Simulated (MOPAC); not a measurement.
**Saddle-point search of CH₆B₂ClN**

CH₆B₂ClN, SMILES BCB(N)Cl, computed with PM6, closed shell (MOPAC 23.2.5).

The run did not end well. The geometry was optimised with PM6.

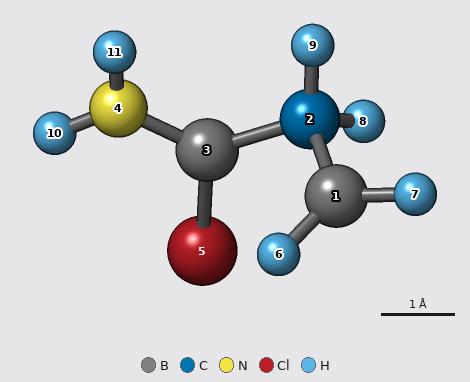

Figure 1. The input geometry (ball-and-stick view, seen at a tilt; atoms are numbered from 1 in the order of the input).

**The input (input.mop)**
```
PM6 TS GNORM=0.1 CYCLES=150 THREADS=1 AUX(PRECISION=6)
job CH6B2ClN
BCB(N)Cl
B      0.000000 +1     0.000000 +1     0.000000 +1
C      1.558500 +1     0.000000 +1     0.000000 +1
B      1.947910 +1     1.512530 +1     0.000000 +1
N      2.365180 +1     2.262760 +1     1.108750 +1
Cl     1.807550 +1     2.382440 +1    -1.561170 +1
H     -0.601960 +1     1.011930 +1     0.119470 +1
H     -0.561990 +1    -1.035260 +1    -0.118140 +1
H      1.932580 +1    -0.503820 +1    -0.905180 +1
H      1.948260 +1    -0.561470 +1     0.857730 +1
H      2.563960 +1     3.239940 +1     1.053300 +1
H      2.470120 +1     1.858500 +1     2.013650 +1
```

Launched with:
```bash
mopac input.mop
```

**What the program printed**
```
MOPAC v23.2.5
PM6 CALCULATION RESULTS

 *  PM6        - The PM6 Hamiltonian to be used
 *  TS         - USE EF ROUTINE FOR TS SEARCH
 *  THREADS=1  - MULTI-THREADING NOT USED
 *  CYCLES=    - DO A MAXIMUM OF 150 STEPS
 *  GNORM      - EXIT WHEN GRADIENT NORM DROPS BELOW 0.100
 *  AUX        - OUTPUT AUXILIARY INFORMATION
PM6 TS GNORM=0.1 CYCLES=150 THREADS=1 AUX(PRECISION=6)
 job CH6B2ClN
 BCB(N)Cl
   ATOM   CHEMICAL          X               Y               Z
  NUMBER   SYMBOL      (ANGSTROMS)     (ANGSTROMS)     (ANGSTROMS)

     1       B          0.00000000  *   0.00000000  *   0.00000000  *
     2       C          1.55850000  *   0.00000000  *   0.00000000  *
     3       B          1.94791000  *   1.51253000  *   0.00000000  *
     4       N          2.36518000  *   2.26276000  *   1.10875000  *
     5      Cl          1.80755000  *   2.38244000  *  -1.56117000  *
     6       H         -0.60196000  *   1.01193000  *   0.11947000  *
     7       H         -0.56199000  *  -1.03526000  *  -0.11814000  *
     8       H          1.93258000  *  -0.50382000  *  -0.90518000  *
     9       H          1.94826000  *  -0.56147000  *   0.85773000  *
    10       H          2.56396000  *   3.23994000  *   1.05330000  *
    11       H          2.47012000  *   1.85850000  *   2.01365000  *

          CARTESIAN COORDINATES

    NO.       ATOM           X           Y           Z

     1         B          0.0000      0.0000      0.0000
     2         C          1.5585      0.0000      0.0000
     3         B          1.9479      1.5125      0.0000
     4         N          2.3652      2.2628      1.1088
     5        Cl          1.8075      2.3824     -1.5612
     6         H         -0.6020      1.0119      0.1195
     7         H         -0.5620     -1.0353     -0.1181
     8         H          1.9326     -0.5038     -0.9052
     9         H          1.9483     -0.5615      0.8577
    10         H          2.5640      3.2399      1.0533
    11         H          2.4701      1.8585      2.0137

           Empirical Formula: C H6 N B2 Cl  =    11 atoms

      MOLECULAR POINT GROUP   :   C1

      RHF CALCULATION, NO. OF DOUBLY OCCUPIED LEVELS = 14

          Transition state refinement using EF

          HESSIAN CALCULATED NUMERICALLY

 CYCLE:     1 TIME:   0.090 TIME LEFT:  2.00D  GRAD.:     1.068 HEAT: -51.56216

          Too many variables. By definition, at least one force constant is exactly zero
          and the lowest force constant is not negative.
          Number of variables =    33
          Number of atoms     =    11
          (If coordinates are Cartesian, convert to internal coordinates and re-run.)

 *                                                                                *
 *     Error and normal termination messages reported in this calculation         *
 *                                                                                *
 * Too many variables. By definition, at least one force constant is exactly zero *
 * JOB ENDED NORMALLY                                                             *
 *                                                                                *

 TOTAL JOB TIME:             0.09 SECONDS

 == MOPAC DONE ==
```

**Outcome**

| quantity | value |
| --- | --- |
| outcome | not converged |
| basis functions | 31 |
| hardware | 1 thread of Intel Xeon @ 3.00GHz (Skylake/Cascade Lake), 64 GiB of memory available, shared host |
| peak memory | 0.11 GiB |

**Diagnosis**

The run did not converge. Its last values are not results. Notes on the run: Too many variables. By definition, at least one force constant is exactly zero.
